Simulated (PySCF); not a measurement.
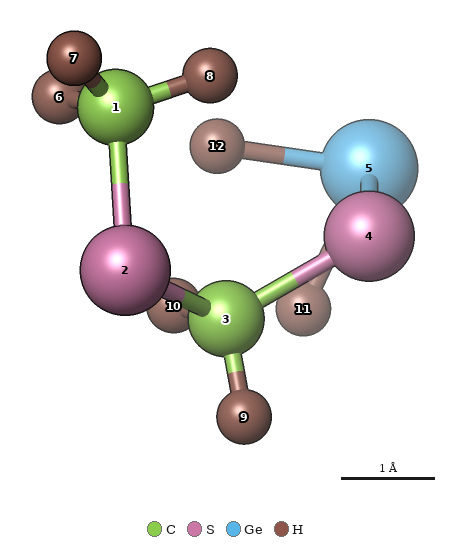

**Figure 1.** The input geometry (ball-and-stick view, seen at a tilt; atoms are numbered from 1 in the order of the input). Sticks mark near contacts.

**NMR shielding calculation of C2H7GeS2 (charge −1)**

- system: C2H7GeS2, charge −1, SMILES CSC[S][GeH2-]
- method: GIAO PBE0/pcSseg-1 NMR shielding, non-relativistic, gas phase (PySCF 2.14.0)

The geometry comes from this level: GFN2-xTB, coordinate held. Figures and captions count atoms from 1; the log counts them from 0 in places.

**Input**
```
{"job": {"kind": "nmr", "xc": "PBE0", "basis": "pcSseg-1", "every": 1, "pop": false}, "charge": -1, "multiplicity": 1}
C     -1.807884     0.562102    -0.275202
S     -1.562308    -1.040541     0.525323
C      0.268234    -1.026267     0.543451
S      0.992235     0.389049     1.350800
Ge     2.547925     1.200254    -0.346125
H     -1.512555     0.492286    -1.319618
H     -2.856061     0.829950    -0.186558
H     -1.173989     1.277066     0.247821
H      0.552359    -1.937092     1.068080
H      0.597121    -1.055740    -0.492957
H      2.717406    -0.452442    -0.590043
H      1.270409     0.776122    -1.361030
```

The first line tells a small driver script what to run in PySCF; the rest is the geometry in Å.

Launched with:
```bash
OMP_NUM_THREADS=1 python <driver script> task.json out
```

**What the program printed**
```
coarse grid: 47712 points
cycle   1  E = -2952.8711791066  dE = -5.838e-01  |g| = 8.208e-01  |ddm| = 3.246e+00
cycle   2  E = -2952.8545969797  dE =  1.658e-02  |g| = 7.897e-01  |ddm| = 1.280e+00
cycle   3  E = -2952.9336708476  dE = -7.907e-02  |g| = 1.323e-01  |ddm| = 8.475e-01
cycle   4  E = -2952.9377888793  dE = -4.118e-03  |g| = 3.693e-02  |ddm| = 2.393e-01
cycle   5  E = -2952.9381635530  dE = -3.747e-04  |g| = 1.173e-02  |ddm| = 5.150e-02
cycle   6  E = -2952.9381977756  dE = -3.422e-05  |g| = 2.466e-03  |ddm| = 1.389e-02
cycle   7  E = -2952.9381993430  dE = -1.567e-06  |g| = 6.370e-04  |ddm| = 3.787e-03
final grid: 96552 points
cycle   8  E = -2952.9382139871  dE = -4.869e-09  |g| = 8.068e-04  |ddm| = 2.619e-03
cycle   9  E = -2952.9382138528  dE =  1.343e-07  |g| = 1.113e-03  |ddm| = 2.483e-03
cycle  10  E = -2952.9382141348  dE = -2.820e-07  |g| = 8.241e-05  |ddm| = 1.391e-03
cycle  11  E = -2952.9382141365  dE = -1.719e-09  |g| = 1.439e-05  |ddm| = 9.988e-05
cycle  12  E = -2952.9382141366  dE = -5.775e-11  |g| = 2.644e-06  |ddm| = 2.116e-05
```

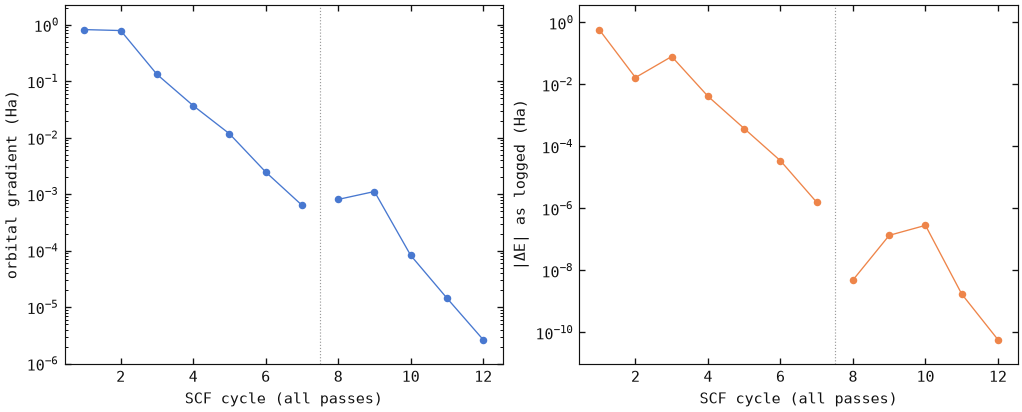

**Figure 2.** Convergence of the self-consistent field: orbital gradient and size of the energy change against the SCF cycle. The dotted line marks the change from a coarse to the final integration grid. The first 7 cycles use a coarse grid, the final grid takes over at cycle 8, and the field converges after 12 cycles in all.

```
converged SCF energy = -2952.9382141366

GIAO shielding tensors (ppm)
atom      isotropic    diamagn.    paramagn.     s11        s22        s33       span
  0 C      172.809     249.250     -76.441    158.939    168.216    191.271     32.333
  1 S      535.677    1055.639    -519.961    436.632    462.453    707.947    271.315
  2 C      126.071     248.536    -122.465     78.793    136.675    162.745     83.952
  3 S      696.687    1056.899    -360.212    443.422    669.319    977.320    533.898
  4 Ge    1551.031    2758.671   -1207.640   1105.292   1590.547   1957.254    851.962
  5 H       29.702      29.839      -0.137     25.172     26.784     37.151     11.979
  6 H       30.814      29.328       1.486     25.545     28.108     38.790     13.245
  7 H       27.491      28.797      -1.306     21.706     27.976     32.789     11.083
  8 H       27.472      30.400      -2.927     20.541     27.823     34.054     13.513
  9 H       27.569      29.910      -2.341     20.181     29.316     33.209     13.028
 10 H       26.844      28.560      -1.716     20.513     27.241     32.778     12.266
 11 H       27.082      28.891      -1.810     19.590     29.160     32.495     12.905
```

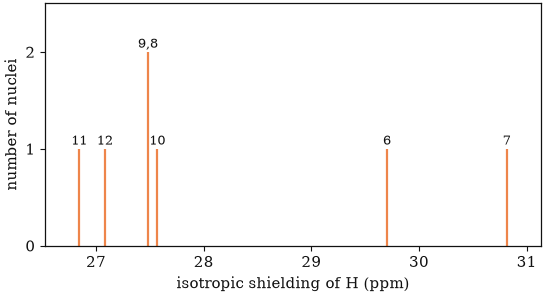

**Figure 3.** Isotropic shieldings of the hydrogen nuclei in this fixed geometry, labelled by atom number; shielding grows to the right, so chemical shift grows to the left. The least shielded is H11 (26.8 ppm), the most shielded H7 (30.8 ppm).

**Results in brief**

| quantity | value |
| --- | --- |
| outcome | converged |
| total energy | −2952.938214 hartree |
| HOMO | −1.38 eV |
| LUMO | 4.24 eV |
| isotropic shielding, C | 126.1 to 172.8 ppm |
| isotropic shielding, S | 535.7 to 696.7 ppm |
| isotropic shielding, Ge | 1551.0 ppm |
| isotropic shielding, H | 26.8 to 30.8 ppm |
| hardware | 1 CPU thread, shared host |
| wall time | 15 s |
| peak memory | 0.83 GiB |

Spin–orbit coupling is left out, which matters for the heavy atoms.

Hardware: one thread of Intel Xeon Platinum 8488C. The machine was shared with other jobs.
